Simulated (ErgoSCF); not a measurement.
# SiNH3 (SMILES N[SiH]): levels of theory compared

Aim: a comparison of 5 runs (HF/STO-3G, HF/def2-SVP, PBE0/6-31G**, PBE0/def2-SVP, PBE/cc-pVTZ) of SiNH3. 

Program for the calculation: ErgoSCF 3.8.

### 1 The structure to begin with

SiNH3 has 5 atoms, charge 0, and is taken as a singlet. SMILES: `N[SiH]`. The coordinates come from a GFN2-xTB relaxation. This is one conformer, not always the lowest.

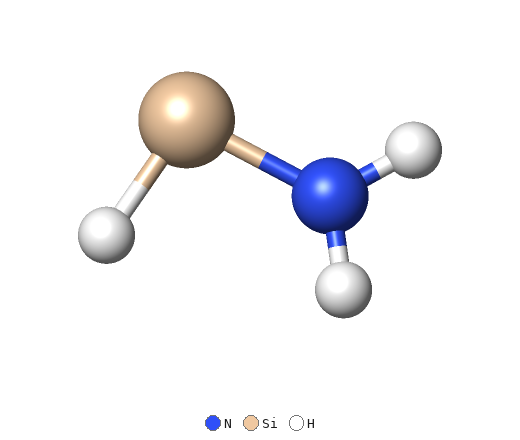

Viewed from a chosen angle; nitrogen blue, silicon light orange, hydrogen white.

### 2 A single-point energy at HF/STO-3G (run 1)

The input, input.xyz:

```xyz
5

N     -0.298680    -0.469270     0.122940
Si     0.005450     1.195020     0.389730
H      0.189070    -1.067540    -0.529200
H     -1.009510    -0.977570     0.620720
H      1.113660     1.319360    -0.604190
```

The input, run.inp:

```
# H3NSi
set_nthreads(1)
molecule "input.xyz"
scf.use_diagonalization = 1
scf.output_mulliken_pop = 1
basis = "STO-3G"
scf.max_number_of_iterations = 120
tmpdir = "."
run "HF"
```

The basis set STO-3G is read from a file made from the Basis Set Exchange's data (not shown).

Run with:

```console
$ ergo run.inp
```

The log of the run:

```text
[...]
INSC SCF_general constructor, number of basis functions: 17
[...]
INSC Energy   1 =       -290.11263686582
[...]
INDE E_LUMO =          0.27042776408
[...]
INSC Energy  15 =       -341.04331810048  ( diff     -0.000000000003809 )
[...]
RESC CONVERGED after  15 iterations.
RESC FINAL ENERGY:       -341.04331810048
[...]
INSC SCF: dipole_moment_x [atomic units] =      -0.09480915
INSC SCF: dipole_moment_y [atomic units] =      -0.32449881
INSC SCF: dipole_moment_z [atomic units] =      -0.01685865
[...]
```

Wall time 1.1 s (1 thread of Arm Neoverse V1, shared host); peak memory 0.26 GiB.

### 3 The energy at HF/def2-SVP (run 2)

The input, job.ego:

```
set_nthreads(1)
molecule_inline
N     -0.56442340    -0.88679178     0.23232293
Si     0.01029901     2.25826051     0.73648296
H      0.35729052    -2.01735823    -1.00004307
H     -1.90769742    -1.84733957     1.17299080
H      2.10451240     2.49322906    -1.14175363
EOF
tmpdir = "."
basis = "def2-SVP"
scf.use_diagonalization = 1
scf.output_mulliken_pop = 1
scf.max_number_of_iterations = 120
run "HF"
```

The basis set def2-SVP is read from a file made from the Basis Set Exchange's data (not shown).

Run with:

```console
$ ergo job.ego
```

The log of the run:

```text
[...]
INSC SCF_general constructor, number of basis functions: 47
[...]
INSC Energy   1 =       -140.28138458589
[...]
INDE E_LUMO =          0.07194794073
[...]
INSC Energy  14 =       -344.97388210128  ( diff     -0.000000000015689 )
[...]
RESC CONVERGED after  14 iterations.
RESC FINAL ENERGY:       -344.97388210128
[...]
INSC SCF: dipole_moment_x [atomic units] =      -0.03106045
INSC SCF: dipole_moment_y [atomic units] =      -0.79337321
INSC SCF: dipole_moment_z [atomic units] =      -0.23138502
[...]
```

It took 4.8 s on 1 thread of Arm Neoverse V1, shared host; peak memory 0.26 GiB.

Runs 3 to 4 aren't shown in full; the table further down has their settings and results.

### 4 A single-point energy at PBE/cc-pVTZ (run 5)

The input, job.ego:

```
set_nthreads("env")
molecule_inline
N  -0.56442340 -0.88679178 0.23232293
Si 0.01029901 2.25826051 0.73648296
H  0.35729052 -2.01735823 -1.00004307
H  -1.90769742 -1.84733957 1.17299080
H  2.10451240 2.49322906 -1.14175363
EOF
XC.sparse_mode = 0
tmpdir = "."
scf.use_diagonalization = 1
scf.max_number_of_iterations = 120
scf.output_mulliken_pop = 1
XC.radint = 1e-11
basis = "cc-pVTZ"
XC.angint = 41
run "PBE"
```

The basis set cc-pVTZ is read from a file made from the Basis Set Exchange's data (not shown).

Run with:

```console
$ ergo < job.ego
```

The log of the run:

```text
[...]
INDF Weighted mixed functional:
[...]
INSC Energy   1 =        -76.92306741801
[...]
INDE E_LUMO =         -0.08468754116
[...]
INSC Energy  26 =       -345.84222885097  ( diff      0.000000000001194 )
[...]
RESC CONVERGED after  26 iterations.
RESC FINAL ENERGY:       -345.84222885097
[...]
INSC SCF: dipole_moment_x [atomic units] =      -0.07327664
INSC SCF: dipole_moment_y [atomic units] =      -0.87328263
INSC SCF: dipole_moment_z [atomic units] =      -0.21874757
[...]
```

It took 2.2 min on 1 thread of Arm Neoverse V1, shared host; peak memory 0.28 GiB.

### 5 All runs side by side

```csv
run,level,integration grid,radint,energy (Eh),dipole moment (D),wall time
1,HF/STO-3G,–,–,-341.043318,0.86,1.1 s
2,HF/def2-SVP,–,–,-344.973882,2.10,4.8 s
3,PBE0/6-31G** (spherical functions),Turbo,1e-11,-345.820034,2.51,7.8 s
4,PBE0/def2-SVP,Turbo,1e-11,-345.701519,2.41,6.9 s
5,PBE/cc-pVTZ,Turbo,1e-11,-345.842229,2.30,2.2 min
```

### 6 Summary of results

| quantity | value |
| --- | --- |
| run 5: total energy | -345.84223 Eh |
| run 5: dipole moment | 2.30 D |

In words: The dipole moment (its size) runs from 0.86 D (HF/STO-3G) to 2.51 D (PBE0/6-31G**). The two ends differ in method and basis. Totals of different functionals can't be ranked against each other. In run 1 the basis is minimal, so the values are rough. All runs together took 2.6 min, the longest 2.2 min.
